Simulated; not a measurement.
# Simulated STM of Ir(110)-(2x1)-Ag surface alloy, part 2 of 3

Aim: Tersoff-Hamann images and vacuum spectra of Ir(110)-(2x1)-Ag surface alloy.

Plane-wave DFT, PBE-D3(BJ), built-in PAW (the session's first sound run).

So far, work function, upper face (eV): step 2 (relaxation) 4.67.

## 3. Images and spectra

This step: plane-wave DFT, PBE-D3(BJ), built-in PAW; Tersoff-Hamann images.

In the Tersoff-Hamann model the current follows the density of the states between the Fermi level and the bias, at the tip's place. That density is a faint tail, so the mesh is dense, empty bands are added and converged tightly, and narrow windows give the spectrum.

Input file input.yaml:

```yaml
crystal:
  lattice:
    - [3.84, 0.0, 0.0]
    - [0.0, 5.4305800795, 0.0]
    - [0.0, 0.0, 22.7945800795]
  atoms:
    - { symbol: Ir, position: [0.0, 0.0, 0.3728956607] }
    - { symbol: Ir, position: [0.0, 0.5, 0.3728956607] }
    - { symbol: Ir, position: [0.5, 0.25, 0.4324556533] }
    - { symbol: Ir, position: [0.5, 0.75, 0.4324556533] }
    - { symbol: Ir, position: [0.0, 0.0, 0.4903684069] }
    - { symbol: Ir, position: [0.0, 0.5, 0.4889244723] }
    - { symbol: Ir, position: [0.5, 0.2489236123, 0.5515021102] }
    - { symbol: Ir, position: [0.5, 0.7510763877, 0.5515021102] }
    - { symbol: Ir, position: [0.0, 0.0, 0.6046621485] }
    - { symbol: Ag, position: [0.0, 0.5, 0.6207605822] }
kpoints:
  mp_grid: { grid: [16, 12, 1] }
hamiltonian:
  xc: pbe
  dispersion: d3bj
scf:
  occupations: { method: fermi_dirac, width: 0.05 }
  convergence: { dr2_threshold: 1.0e-09 }
  n_extra_bands: 22
efield:
  axis: 3
  dipole_correction: true
  ramp_position: 0.97
  ramp_width: 0.06
output:
  band_densities:
    - { e_range: [-0.05, 0] }
    - { e_range: [-0.4, 0] }
    - { e_range: [-1.2, 0] }
    - { e_range: [0, 0.05] }
    - { e_range: [0, 0.4] }
    - { e_range: [0, 1.2] }
    - { e_range: [-2.0, -1.8] }
    - { e_range: [-1.8, -1.6] }
    - { e_range: [-1.6, -1.4] }
    - { e_range: [-1.4, -1.2] }
    - { e_range: [-1.2, -1.0] }
    - { e_range: [-1.0, -0.8] }
    - { e_range: [-0.8, -0.6] }
    - { e_range: [-0.6, -0.4] }
    - { e_range: [-0.4, -0.2] }
    - { e_range: [-0.2, 0.0] }
    - { e_range: [0.0, 0.2] }
    - { e_range: [0.2, 0.4] }
    - { e_range: [0.4, 0.6] }
    - { e_range: [0.6, 0.8] }
    - { e_range: [0.8, 1.0] }
    - { e_range: [1.0, 1.2] }
    - { e_range: [1.2, 1.4] }
    - { e_range: [1.4, 1.6] }
    - { e_range: [1.6, 1.8] }
    - { e_range: [1.8, 2.0] }
  band_residual_tolerance: 0.0001
  dos: { projected: true, e_range: [-5, 4] }
  write_potential: true
  write_density: true
  volumetric_format: npy
```

Launch:

```
dft run input.yaml --threads 4 --pin off --max-ram 6144MiB --backend cpu --events-out ev --progress --plain --runs-dir out
```

Numbers of over 12 decimals in the logs are rounded to 6 here.

The program printed:

```text
[...]
Crystal: 10 atoms, lattice volume = 475.345 Å³
Basis set: ecut = 420 eV, 9271 PW (Γ)
Bands: 108, of which v1, the nominal top of the filled ones, is band 86 counted from 1 (85 counted from 0)
Symmetry: 4 space group operations
[...]
k-points: 63 of 192
[...]
SCF iter   1: F=—  HF=-115005.516261 eV  |F-HF|=—  |Δ(HF+E_count)|=         —  Δρ=7.44e-3  dr2=8.73e-1  ethr=1.77e-3  p=0.051 e·Å  D=1.93e-2 V/Å  ΔV_dip=-0.44 eV  dr2_dipole=2.28e-1  V_vac-E_F(+/−)=4.38/4.82 eV  ⟨swp⟩=7.8  Hψ=28893  notcnv=0  defer=252
[...]
SCF iter  12: F=-115005.489968 eV  HF=-115005.489968 eV  |F-HF|=1.31e-10  |Δ(HF+E_count)|=   2.87e-9  Δρ=1.18e-7  dr2=1.46e-10  ethr=1.00e-12  p=0.027 e·Å  D=1.03e-2 V/Å  ΔV_dip=-0.23 eV  dr2_dipole=6.74e-12  V_vac-E_F(+/−)=4.66/4.90 eV  ⟨swp⟩=17.8  Hψ=24766  notcnv=0
SCF 1 converged in 12 iterations: F = -115005.489968 eV  dr2 = 1.46e-10
[...]
WARN: The output density's exchange-correlation potential varies sharply where the density is thin. Do not read a vacuum level from v_tot or v_xc, or from such a field of the output density. On a cell that repeats whose density bears no net charge and no dipole along the vacuum's axis use v_es (v_loc + v_h of the components); under efield.dipole_correction with no amplitude use v_es + v_field, which holds any externa [...]
SCF converged after 12 iterations
Free energy (F): -115005.489968 eV
[...]
Internal energy: -115005.374234 eV  (E = F + TS)
E sigma→0 (E₀):  -115005.432101 eV
Entropy (-TS):   -0.115734 eV (-11.573 meV/atom)
Fermi energy:    4.141586 eV
Dipole field:    D = 0.010253 V/Å  (p = 0.026935 e·Å, saw-weighted, corrected)
Work function:   Φ+ = 4.6646 eV   Φ− = 4.8983 eV
[...]
--- Band table (eV; the first three rows and the last of 63) ---
  k-point 0: bands = [... 82 lower, 4.0285, 4.0423, 4.3185, 4.4305, 4.5174, 4.7087, 4.7179, 4.9459, ... 18 higher]
  k-point 1: bands = [... 82 lower, 4.0252, 4.0258, 4.3202, 4.3539, 4.5192, 4.6878, 4.7605, 4.8637, ... 18 higher]
  k-point 2: bands = [... 82 lower, 3.9048, 3.9613, 4.2534, 4.3401, 4.4593, 4.5828, 4.7030, 4.8348, ... 18 higher]
  k-point 62: bands = [... 82 lower, 3.3167, 3.3306, 3.4349, 3.5039, 3.9231, 4.1067, 4.1492, 4.5328, ... 18 higher]
--- Band densities, each state counted as filled ---
  window                                       electrons  max residual (eV)  cut levels
  e_range: [-0.05, 0]                           0.687500             5.3e-6           0
  e_range: [-0.4, 0]                            5.343750             5.3e-6           0
  e_range: [-1.2, 0]                           16.041667             5.3e-6           0
  e_range: [0, 0.05]                            0.760417             8.3e-6           0
  e_range: [0, 0.4]                             5.968750             2.7e-5           0
  e_range: [0, 1.2]                            14.729167             3.5e-5           0
  e_range: [-2, -1.8]                           2.697917             2.7e-6           0
  e_range: [-1.8, -1.6]                         2.427083             2.8e-6           0
  e_range: [-1.6, -1.4]                         2.020833             2.6e-6           0
  e_range: [-1.4, -1.2]                         2.437500             2.5e-6           0
  e_range: [-1.2, -1]                           3.333333             2.7e-6           0
  e_range: [-1, -0.8]                           2.760417             2.7e-6           0
  e_range: [-0.8, -0.6]                         1.843750             2.8e-6           0
  e_range: [-0.6, -0.4]                         2.760417             2.7e-6           0
  e_range: [-0.4, -0.2]                         2.552083             2.8e-6           0
  e_range: [-0.2, 0]                            2.791667             5.3e-6           0
  e_range: [0, 0.2]                             3.052083             2.7e-5           0
  e_range: [0.2, 0.4]                           2.916667             2.7e-5           0
  e_range: [0.4, 0.6]                           2.447917             3.5e-5           0
  e_range: [0.6, 0.8]                           2.552083             3.3e-5           0
  e_range: [0.8, 1]                             2.197917             2.2e-5           0
  e_range: [1, 1.2]                             1.562500             2.7e-5           0
  e_range: [1.2, 1.4]                           1.260417             2.7e-5           0
  e_range: [1.4, 1.6]                           0.802083             2.2e-5           0
  e_range: [1.6, 1.8]                           0.562500             2.1e-5           0
  e_range: [1.8, 2]                             0.500000             1.7e-5           0
```

Wall time 2.8 min (4 threads of Arm Neoverse V1, shared host); peak memory 3.5 GiB; 11 min of CPU time.

The column dr2 measures how far the density is from self-consistency, as an energy; F and HF (Harris–Foulkes) agree once it is small.

This step gave:

```yaml
energy_at_zero_smearing: -115005.4321 eV
work_function_upper_face: 4.665 eV
work_function_lower_face: 4.898 eV
dipole_along_the_normal: 0.02693 e·Å
decay_constant_at_minus_0p05_v: 1.207 Å⁻¹
decay_constant_at_minus_0p4_v: 1.181 Å⁻¹
decay_constant_at_minus_1p2_v: 1.224 Å⁻¹
decay_constant_at_plus_0p05_v: 1.132 Å⁻¹
decay_constant_at_plus_0p4_v: 1.088 Å⁻¹
decay_constant_at_plus_1p2_v: 1.103 Å⁻¹
step_between_the_vacuum_levels: -0.2337 eV
```

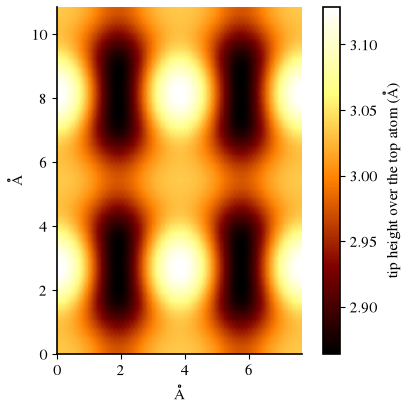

Tip height over the top atom over a1 and a2. Constant current at the density 9.919e-06 e/Å^3, sample bias +0.05 V. The cell is repeated, with its origin at the lower left corner.

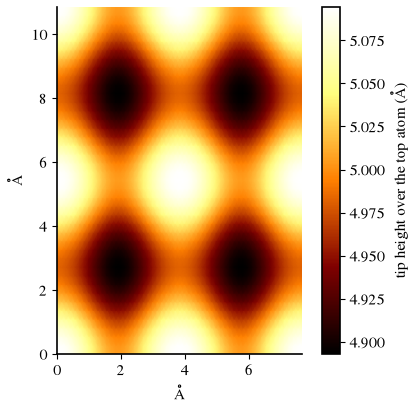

Tip height over the top atom over a1 and a2. Constant current at the density 4.269e-06 e/Å^3, sample bias +1.2 V. The cell is repeated, with its origin at the lower left corner.

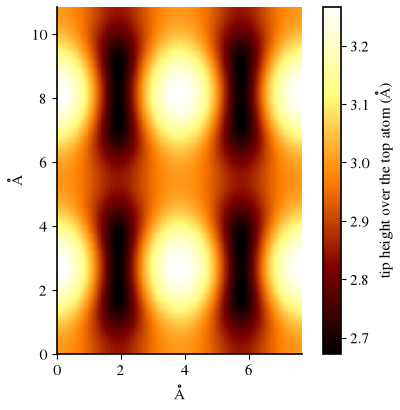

Tip height over the top atom over a1 and a2. Constant current at the density 5.522e-06 e/Å^3, sample bias -0.05 V. The cell is repeated, with its origin at the lower left corner.

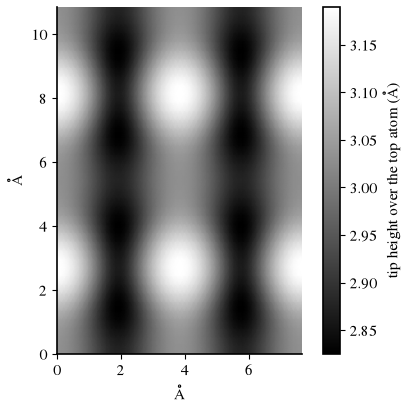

Tip height over the top atom over a1 and a2. Constant current at the density 7.213e-05 e/Å^3, sample bias -0.4 V. The cell is repeated, with its origin at the lower left corner.

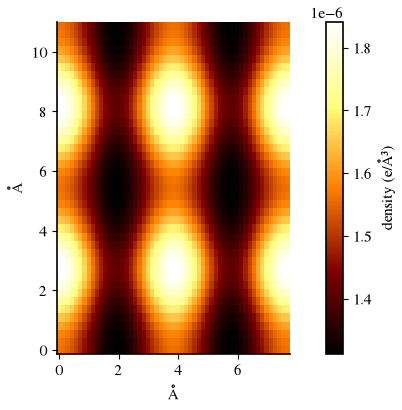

Density over a1 and a2. Constant height 5 Å over the top atom, sample bias -1.2 V. The cell is repeated, with its origin at the lower left corner.

Table of local density of states 4 A over the top atom by energy, zero at the Fermi level; values in e/(Å³ eV):

```csv
energy (eV),mean over the cell,over Ag (atom 10),over Ir (atom 9)
-1.90,3.1e-6,4.6e-6,2.1e-6
-1.70,6.4e-6,8.4e-6,5.7e-6
-1.50,4.3e-6,6.1e-6,3.2e-6
-1.30,9.7e-6,1.4e-5,7.6e-6
-1.10,1.3e-5,1.7e-5,1.4e-5
-0.90,1.3e-5,1.6e-5,1.7e-5
-0.70,8.2e-6,1.3e-5,7.9e-6
-0.50,2.0e-5,2.9e-5,2.3e-5
-0.30,1.9e-5,2.5e-5,2.0e-5
-0.10,1.6e-5,2.3e-5,1.4e-5
-0.03,1.0e-5,1.6e-5,9.9e-6
0.03,2.1e-5,2.5e-5,2.2e-5
0.10,3.0e-5,3.4e-5,3.4e-5
0.30,5.0e-5,5.2e-5,6.4e-5
0.50,4.6e-5,4.2e-5,7.7e-5
0.70,3.8e-5,2.8e-5,6.4e-5
0.90,2.2e-5,2.3e-5,3.0e-5
1.10,1.3e-5,1.7e-5,1.3e-5
1.30,2.2e-5,2.7e-5,2.3e-5
1.50,1.2e-5,1.8e-5,1.3e-5
1.70,2.5e-5,4.0e-5,2.0e-5
1.90,1.6e-5,2.0e-5,2.3e-5
```

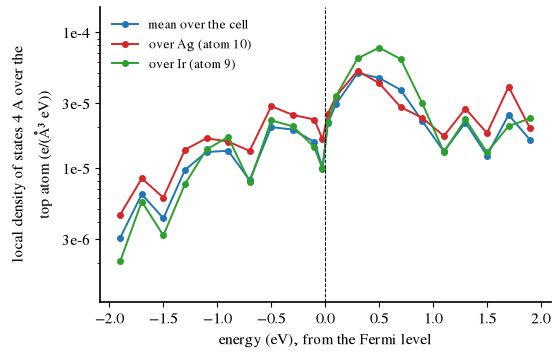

Local density of states 4 A over the top atom, plotted against energy.

States from 0 to 0.05 eV. Table of planar mean of the window's density by height over the top atom:

```csv
height over the top atom (Å),planar mean of the window's density (e/Å³)
1.50,2.3e-4
1.75,1.4e-4
2.00,8.2e-5
2.25,4.9e-5
2.50,2.9e-5
2.75,1.7e-5
3.00,9.9e-6
3.25,5.7e-6
3.50,3.3e-6
3.75,1.9e-6
4.00,1.1e-6
4.25,6.1e-7
4.50,3.4e-7
4.75,1.9e-7
5.00,1.1e-7
5.25,6.0e-8
5.50,3.4e-8
5.75,1.9e-8
6.00,1.1e-8
6.25,5.9e-9
6.50,3.4e-9
6.75,1.9e-9
7.00,1.1e-9
```

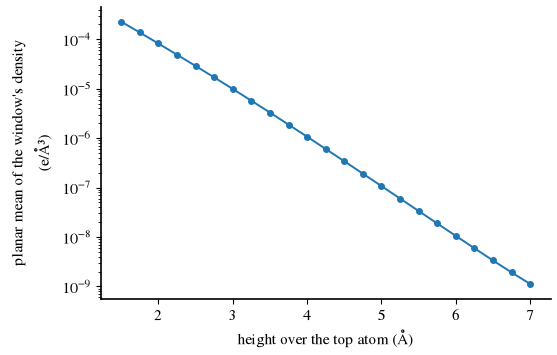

Planar mean of the window's density, plotted against height over the top atom.

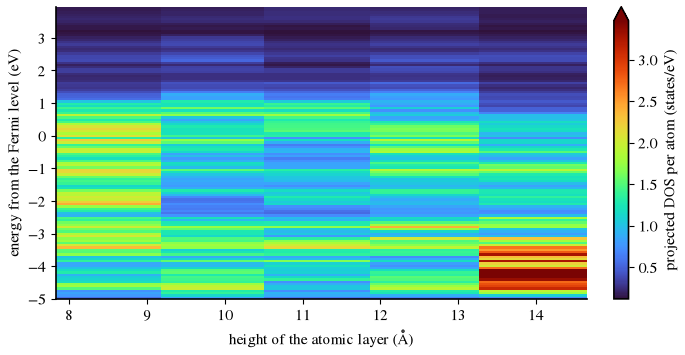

Projected DOS per atom over height of the atomic layer and energy from the Fermi level. Layers: Ir2 Ir2 Ir2 Ir2 AgIr from below.

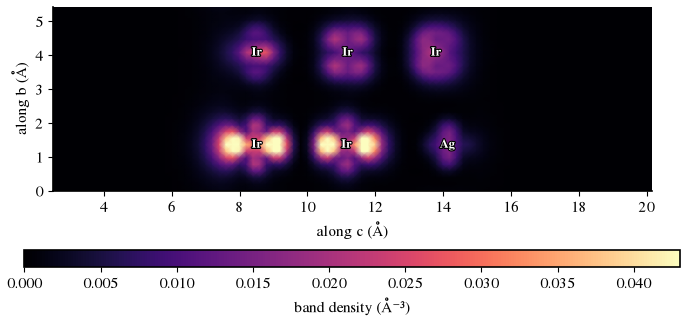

Band density in the cb plane at fractional x = 0.000, with atoms of Ir and Ag within 0.2 Å of it. The map starts off the cell's origin, so that atoms lie inside it. The far vacuum is left out of the map.

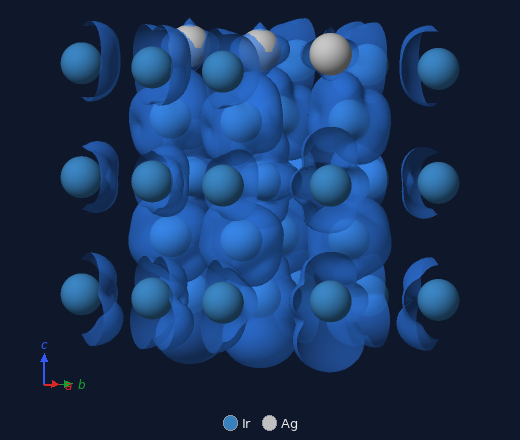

Surface of band density = 0.0054 Å⁻³, which holds about 70 % of the integral of its size. 2×1×1 cells are drawn.

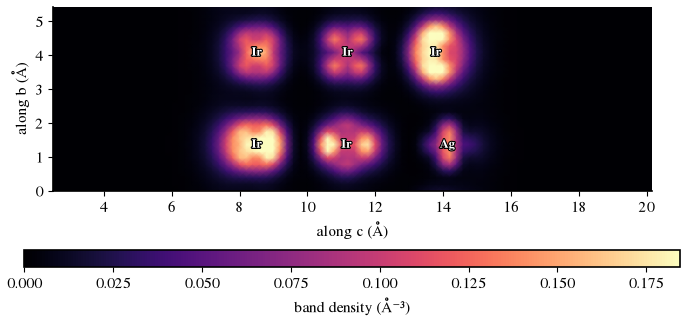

Band density in the cb plane at fractional x = 0.000, with atoms of Ir and Ag within 0.2 Å of it. The map starts off the cell's origin, so that atoms lie inside it. The far vacuum is left out of the map.

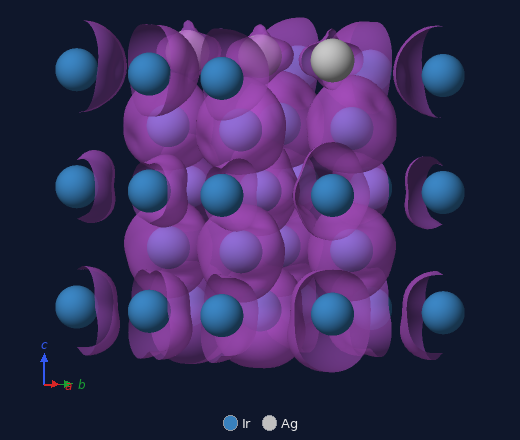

Surface of band density = 0.036 Å⁻³, which holds about 70 % of the integral of its size. 2×1×1 cells are drawn.

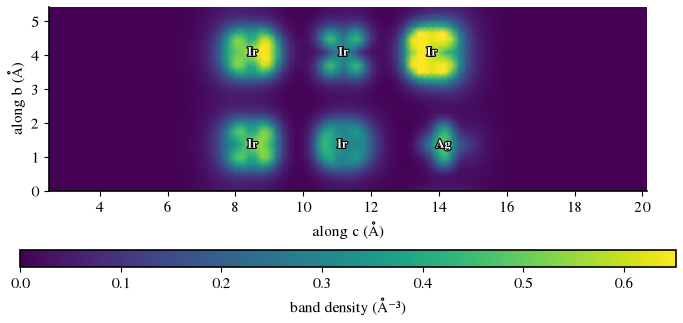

Band density in the cb plane at fractional x = 0.000, with atoms of Ir and Ag within 0.2 Å of it. The map starts off the cell's origin, so that atoms lie inside it. The far vacuum is left out of the map.

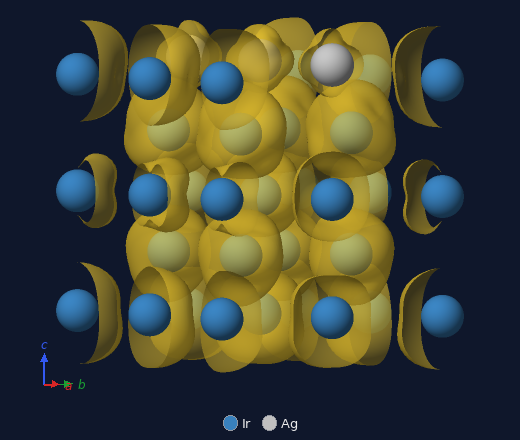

Surface of band density = 0.1 Å⁻³, which holds about 70 % of the integral of its size. 2×1×1 cells are drawn.

By hand: a state at energy E under a flat barrier decays with κ = 0.512 √(barrier in eV) Å⁻¹. For the window at +0.05 V the mean barrier is 4.66 − (+0.03) = 4.64 eV, so κ = 1.10 Å⁻¹ for states at the zone centre; the fit gives 1.13 Å⁻¹. It is larger, as for states with momentum along the surface, which decay faster.

Over the biases and setpoints the corrugation runs from 0.061 to 0.60 Å.

## 4. The same run with other settings

A run with a changed input: it repeats the earlier run that gave the images with kpoints.mp_grid.grid from [16, 12, 1] to [4, 3, 1]; its output block differs too.

input.yaml, the sections that differ from step 3:

```yaml
kpoints:
  mp_grid: { grid: [4, 3, 1] }
output:
  band_densities: [{ e_range: [-0.4, 0] }, { e_range: [0, 0.4] }]
  write_potential: true
  write_density: true
  volumetric_format: npy
# crystal, hamiltonian, scf, efield: as in step 3
```

The program printed:

```text
[...]
Crystal: 10 atoms, lattice volume = 475.345 Å³
Basis set: ecut = 420 eV, 9271 PW (Γ)
Bands: 108, of which v1, the nominal top of the filled ones, is band 86 counted from 1 (85 counted from 0)
Symmetry: 4 space group operations
[...]
k-points: 6 of 12
[...]
SCF iter   1: F=—  HF=-115005.435224 eV  |F-HF|=—  |Δ(HF+E_count)|=         —  Δρ=8.03e-3  dr2=1.02e0  ethr=1.77e-3  p=0.051 e·Å  D=1.93e-2 V/Å  ΔV_dip=-0.44 eV  dr2_dipole=2.84e-1  V_vac-E_F(+/−)=4.37/4.81 eV  ⟨swp⟩=8.2  Hψ=2811  notcnv=0  defer=19
[...]
SCF iter  13: F=-115005.406805 eV  HF=-115005.406805 eV  |F-HF|=2.18e-10  |Δ(HF+E_count)|=   1.11e-9  Δρ=1.66e-7  dr2=2.85e-10  ethr=1.00e-12  p=0.029 e·Å  D=1.12e-2 V/Å  ΔV_dip=-0.25 eV  dr2_dipole=5.53e-12  V_vac-E_F(+/−)=4.65/4.91 eV  ⟨swp⟩=13.2  Hψ=1962  notcnv=0
SCF 1 converged in 13 iterations: F = -115005.406805 eV  dr2 = 2.85e-10
[...]
SCF converged after 13 iterations
Free energy (F): -115005.406805 eV
[...]
Internal energy: -115005.268826 eV  (E = F + TS)
E sigma→0 (E₀):  -115005.337815 eV
Entropy (-TS):   -0.137979 eV (-13.798 meV/atom)
Fermi energy:    4.149493 eV
Dipole field:    D = 0.011163 V/Å  (p = 0.029324 e·Å, saw-weighted, corrected)
Work function:   Φ+ = 4.6545 eV   Φ− = 4.9090 eV
[...]
--- Band table (eV; the first three rows and the last of 6) ---
  k-point 0: bands = [... 82 lower, 4.0311, 4.0361, 4.3013, 4.4280, 4.5120, 4.7089, 4.7197, 4.9481, ... 18 higher]
  k-point 1: bands = [... 82 lower, 3.7187, 3.7901, 3.8696, 3.9338, 4.2409, 4.3086, 4.4632, 4.5842, ... 18 higher]
  k-point 2: bands = [... 82 lower, 3.6816, 3.7844, 4.0644, 4.1505, 4.3252, 4.3593, 4.5437, 5.0213, ... 18 higher]
  k-point 5: bands = [... 82 lower, 3.2922, 3.5109, 3.5575, 3.6773, 4.1587, 4.1841, 4.1968, 4.3159, ... 18 higher]
--- Band densities, each state counted as filled ---
  window                                       electrons  max residual (eV)  cut levels
  e_range: [-0.4, 0]                            4.666667             4.8e-6           0
  e_range: [0, 0.4]                             6.833333             1.5e-5           0
```

Wall time 14 s (4 threads); peak memory 1.3 GiB; 53 s of CPU time.

```csv
quantity,this run,earlier run,difference
"work function, upper face (eV)",4.654,4.665,-0.010
"work function, lower face (eV)",4.909,4.898,0.011
dipole along the normal (e·Å),0.02932,0.02693,0.0024
decay constant at -0.4 V (Å⁻¹),1.131,1.181,-0.049
"corrugation at -0.4 V, setpoint from 3 Å (Å)",0.3071,0.3716,-0.064
decay constant at +0.4 V (Å⁻¹),1.104,1.088,0.015
"corrugation at +0.4 V, setpoint from 3 Å (Å)",0.3877,0.4039,-0.016
```

What moves beyond 0.01 in its unit (for the dipole 0.5 % and 5e-5 e·Å, for corrugations under 0.1 Å a tenth of their size): dipole along the normal (+0.00239 e·Å), corrugation at -0.4 V, setpoint from 3 Å (-0.0644 Å), decay constant at -0.4 V (-0.0493 Å⁻¹), corrugation at +0.4 V, setpoint from 3 Å (-0.0162 Å) and decay constant at +0.4 V (+0.0152 Å⁻¹), among others.

The change shows in the results, which are not taken further.

(Part 2 of 3 ends here.)

[Logs are printed without paths, hosts, clocks, repeated set-up lines and the standing remarks that a program may print on its own settings, such as how far it seeks lower states.]

[Hosts, paths, dates, database ids (printed as entryN), source tags and the programs' standing remarks are cut or masked in the printed files.]
